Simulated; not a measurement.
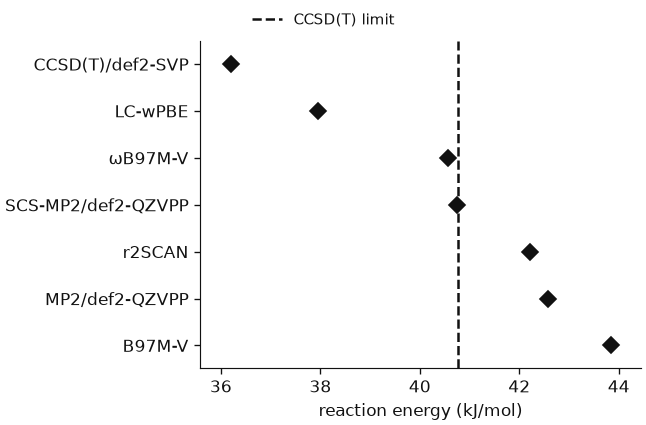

Electronic reaction energy of SiH₃S₂Cl (SS[SiH2]Cl) + NH₃ (N) → SiNH₅S₂ (N[SiH2]SS) + HCl (Cl) (SMILES in brackets) at several levels (functionals in def2-TZVPP unless a basis is named), isolated molecules at PBE0-D4 triple-zeta geometries, minima by their frequencies, no zero-point or thermal terms. The line is frozen-core CCSD(T) at the basis limit (MP2 extrapolated from triple and quadruple zeta, plus CCSD(T) less MP2 in a smaller set). No dispersion term is added to LC-wPBE and r2SCAN. The distance of CCSD(T)/def2-SVP, SCS-MP2/def2-QZVPP and MP2/def2-QZVPP to the limit includes basis error.

Question: What range do the values span, the line included?

Answer: From 36.2 kJ/mol (CCSD(T)/def2-SVP) to 43.8 kJ/mol (B97M-V).

Question: Which level comes closest to the line (CCSD(T) limit), and which misses most?

Answer: Closest SCS-MP2/def2-QZVPP (40.7 kJ/mol), against 40.8 kJ/mol; farthest CCSD(T)/def2-SVP (36.2 kJ/mol).

Note: one conformer of each flexible molecule.
